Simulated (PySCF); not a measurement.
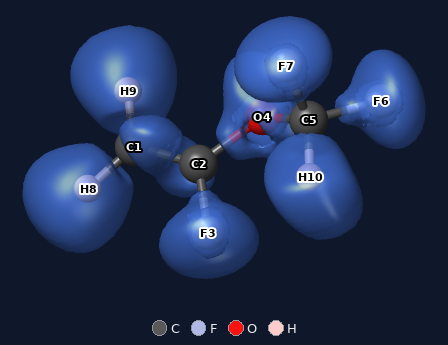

*C3H3F3O (SMILES C=C(F)OC(F)F). Isosurface of the electron localisation function at 0.75 (blue), seen at a tilt. Only the valence region is drawn (cores and ρ < 0.01 e/Å³ removed).*

Geometry: GFN2-xTB.

Theory: PySCF 2.14.0, PBE0/pcSseg-1, SCF density, gas phase, non-relativistic.

Input file:

```
{"job": {"kind": "nmr", "xc": "PBE0", "basis": "pcSseg-1"}, "charge": 0, "multiplicity": 1}
C      1.883542     0.289104    -0.458883
C      0.708990    -0.257362    -0.231803
F      0.294274    -1.356577    -0.890333
O     -0.176778     0.175140     0.704671
C     -1.512408     0.005688     0.490383
F     -2.111989    -0.118483     1.678736
F     -2.038013     1.111440    -0.085987
H      2.557929    -0.151026    -1.166818
H      2.182013     1.168788     0.074767
H     -1.778677    -0.862058    -0.137260
```

Launched as:

```sh
OMP_NUM_THREADS=1 python probes_run.py task.json out
```

Identify the bonds, lone pairs and shells in this picture.

The ELF exceeds this value in one region between bonded C–C atoms (shared pairs), three regions around hydrogen nuclei, three regions on F in which the atom's valence shell and bonds are merged and one region on O in which the atom's valence shell and bonds are merged.

Values along some short contacts:
C–C (1.32 Å): the ELF peaks at about 0.90 between the atoms; a multiple bond. C–F (1.34 Å): the ELF peaks at about 0.85 between the atoms, as expected for a shared but strongly polarised pair.

Cost: the PBE0/pcSseg-1 NMR shielding run behind this (10 atoms in its input) took 16 s (wall time) on one thread of Intel Xeon Platinum 8488C, with a peak memory of 0.63 GiB. The host was shared, so the time is rough.
